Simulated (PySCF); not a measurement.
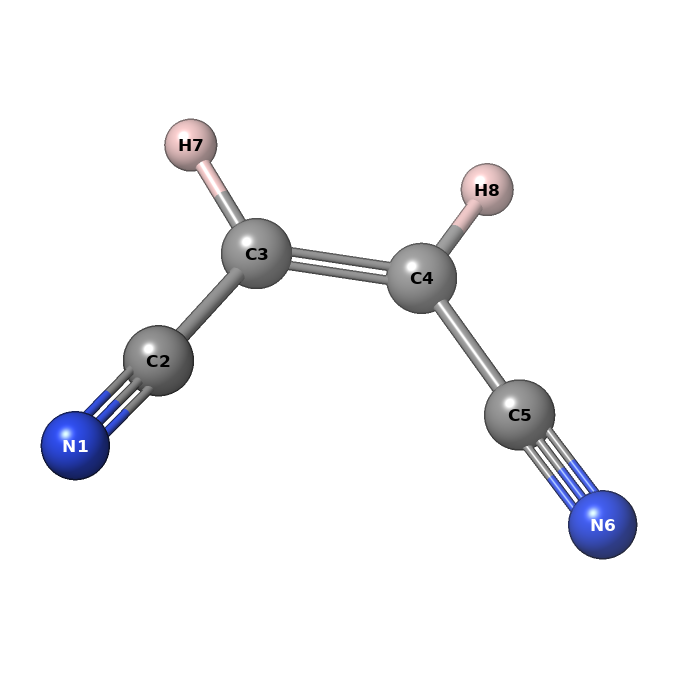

Atoms fade into the background with distance from the viewer. Computed geometry: PBE0-D3(BJ)/def2-SVP optimisation. No frequency run is at hand to confirm it as a minimum.

### Find the stereocentres and stereogenic double bonds.

Double bonds: C3=C4.

### Give the R/S and E/Z labels.

C3=C4: Z.

### Write the isomeric SMILES.

N#C/C=C\C#N

The PBE0-D3(BJ)/def2-SVP geometry optimisation behind this (8 atoms in its input) took 20 s on one thread (processor not recorded).
